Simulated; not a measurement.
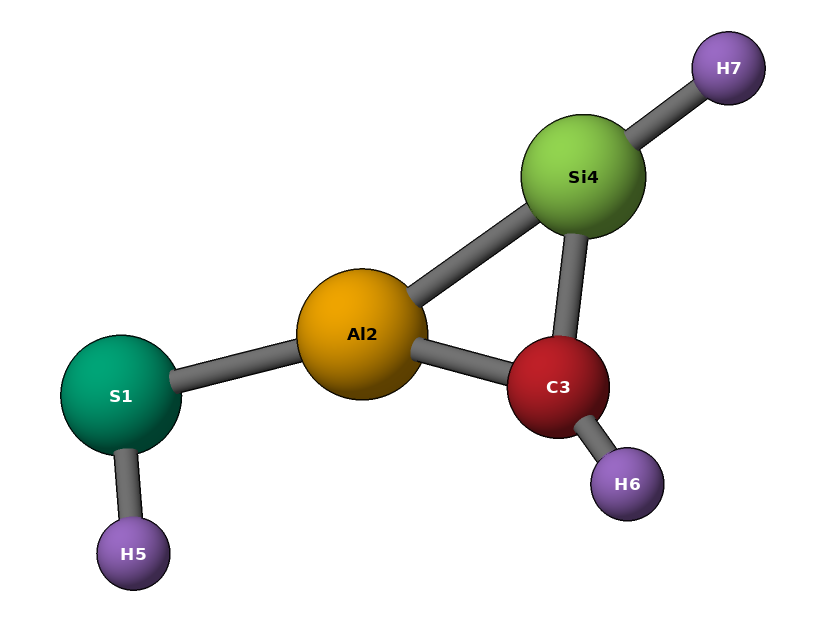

The questions are on Mulliken charges. Computed geometry: PBE0-D4/def2-TZVP optimisation. No frequency run is at hand to confirm it as a minimum. Properties computed with RKS PBE0-D4/def2-TZVP.

### Which atom carries the highest charge (most positive or least negative)?

Al2 (0.27 e).

### And the lowest?

C3 (−0.34 e).

List the Mulliken charges.

```json
{"atom": "S1", "value (e)": "−0.28"}
{"atom": "Al2", "value (e)": "0.27"}
{"atom": "C3", "value (e)": "−0.34"}
{"atom": "Si4", "value (e)": "0.04"}
{"atom": "H5", "value (e)": "0.17"}
{"atom": "H6", "value (e)": "0.14"}
{"atom": "H7", "value (e)": "−0.01"}
```

Mulliken values depend strongly on the basis set and can even reverse the polarity of a bond.

Run time: the PBE0-D4/def2-TZVP run behind this (7 atoms in its input) took 32 s of wall time on 2 threads of Arm Neoverse V2. The host was shared, so the time is rough. The program was a development build.
